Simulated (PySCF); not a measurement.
# C$_{3}$H$_{8}$BClGe: what the fields show

Input file:

```
{"job": {"kind": "uv", "xc": "wB97X-D", "basis": "def2-SVPD", "nstates": 8, "ntriplets": 3}, "charge": 0, "multiplicity": 1}
B     -2.237876    -0.011326    -0.596408
C     -1.565065     0.615958     0.647692
Ge     0.217428    -0.291072     0.901720
Cl    -0.110362    -2.293158     1.505215
C      1.370958    -0.325632    -0.692188
C      2.574331     0.218509    -0.743838
H     -1.993028     0.404888    -1.663402
H     -2.951886    -0.930976    -0.485718
H     -2.101957     0.467382     1.584491
H     -1.323240     1.673399     0.545649
H      0.966466     0.392150     2.056840
H      0.968377    -0.833674    -1.559879
H      2.995498     0.729917     0.108209
H      3.189678     0.183161    -1.630549
```

Command:

```sh
OMP_NUM_THREADS=1 python probes_run.py task.json out
```

Geometry: GFN2-xTB.

Method: PySCF 2.14.0, wB97X-D/def2-SVPD, SCF density, gas phase.

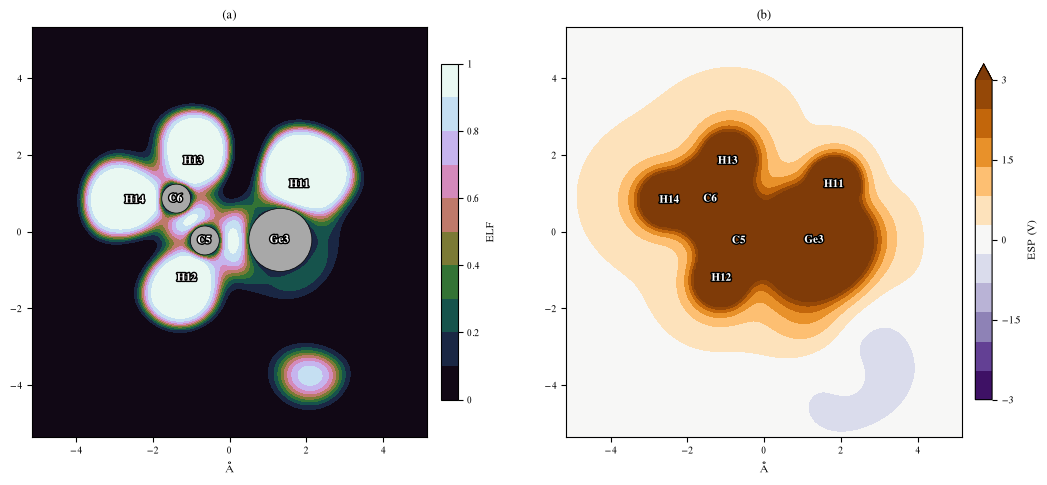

Figure 1. (a) ELF; (b) molecular electrostatic potential on the plane of atoms C5, C6 and H13. Grey discs cover the atomic cores in the ELF map.

> Describe what can be read from this map.

- The plane passes through Ge, C and H nuclei.
- C–C (1.32 Å): the ELF peaks at about 0.95 between the atoms (a short, multiple covalent bond).
- C–Ge (1.97 Å): the ELF peaks at about 0.95 in the valence shell of C, 0.7 Å from its nucleus, and is about 0.75 at the midpoint.
- C–H (1.08 Å): the ELF climbs to about 1 towards the hydrogen, as it does in any bond to H: a covalent bond by its length.
- In this plane, outside the dense part of the molecule, the potential is most negative (−0.4 V) near H8, which lies off the plane.

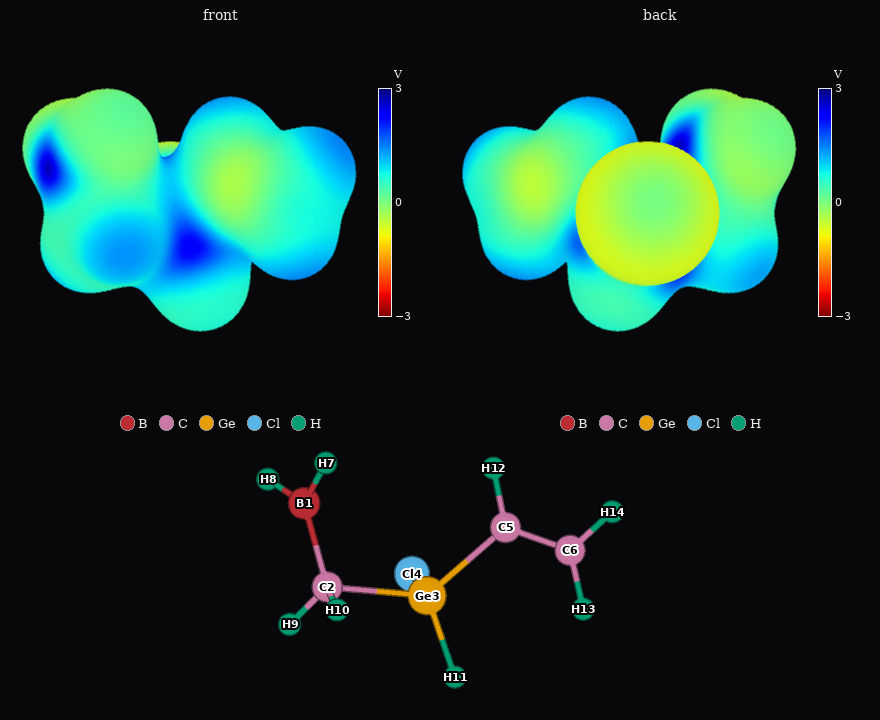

Figure 2. The molecular electrostatic potential painted on the density surface at 0.004 e/bohr³, seen from the front and from behind; the colour scale runs from red (negative) to blue (positive). The bare structure is drawn below in the same view.

> Describe the electrostatic potential map.

The most negative region (about −0.7 V) lies over Cl4, the most positive (about +2.5 V) over B1 and Ge3.

Timing: the TDDFT wB97X-D/def2-SVPD run behind this (14 atoms in its input) took 84 s (wall time) on one thread of Arm Neoverse V1, with a peak memory of 1 GiB. The host was shared, so the time is rough.
